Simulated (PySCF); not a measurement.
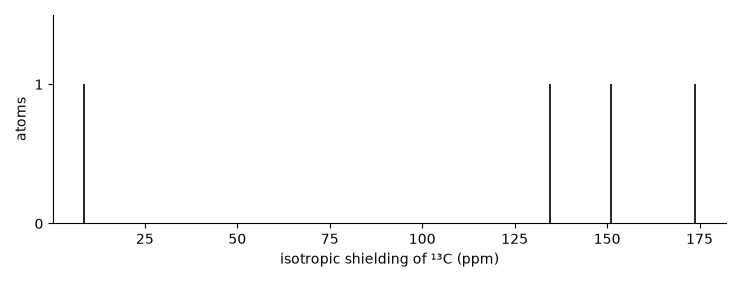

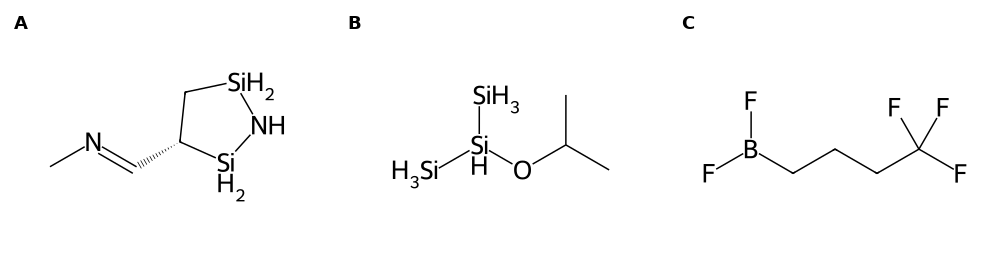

The sticks are computed shieldings of one of the molecules, for one fixed geometry (PBE0-D3(BJ)/def2-SVP) with near-equal lines merged to their mean. Low shielding means a high chemical shift. Method: GIAO PBE0/pcSseg-1 NMR shielding, non-relativistic, IEF-PCM methanol (PySCF 2.14.0).

> Match the spectrum to a structure.

A, `C/N=C/[C@@H]1C[SiH2]N[SiH2]1`. Its 4 C atoms give lines at 8.5, 134.5, 151.0, 173.8 ppm.

Timing: 3 timed runs behind this (PBE0/pcSseg-1 NMR shielding; inputs of 16 to 21 atoms) took 54 to 73 s of wall time each, on one thread of Arm Neoverse N1. The hosts were shared, so the times are rough.
